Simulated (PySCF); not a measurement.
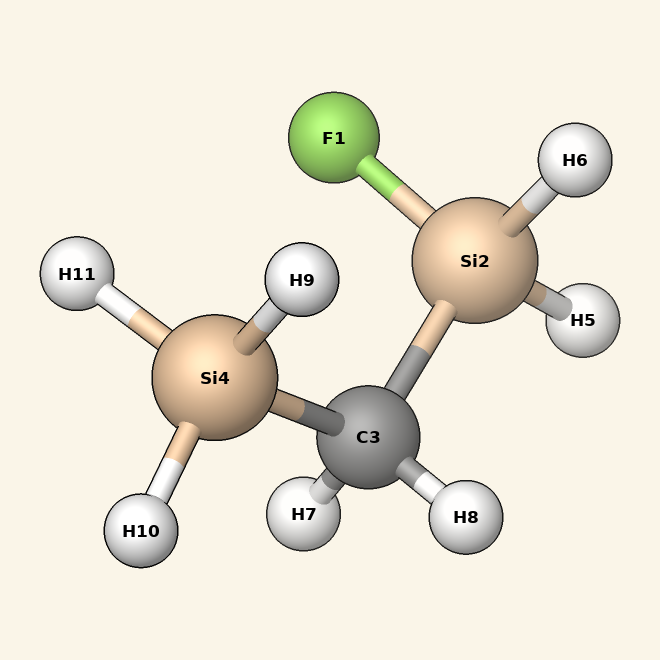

Numbered structure. The computed structure is the end point of a PBE0-D3(BJ)/def2-SVP optimisation. No frequency run is at hand to confirm it as a minimum.

Give the bond lengths.

```csv
bond,length (Å),order
F1–Si2,1.629,single
Si2–C3,1.862,single
Si2–H5,1.491,single
Si2–H6,1.491,single
C3–Si4,1.886,single
C3–H7,1.104,single
C3–H8,1.105,single
Si4–H9,1.495,single
Si4–H10,1.495,single
Si4–H11,1.492,single
```

Cost: the PBE0-D3(BJ)/def2-SVP geometry optimisation behind this (11 atoms in its input) needed 15 s (wall time) on one thread of Arm Neoverse V2, with a peak memory of 0.4 GiB. The host was shared with other jobs.
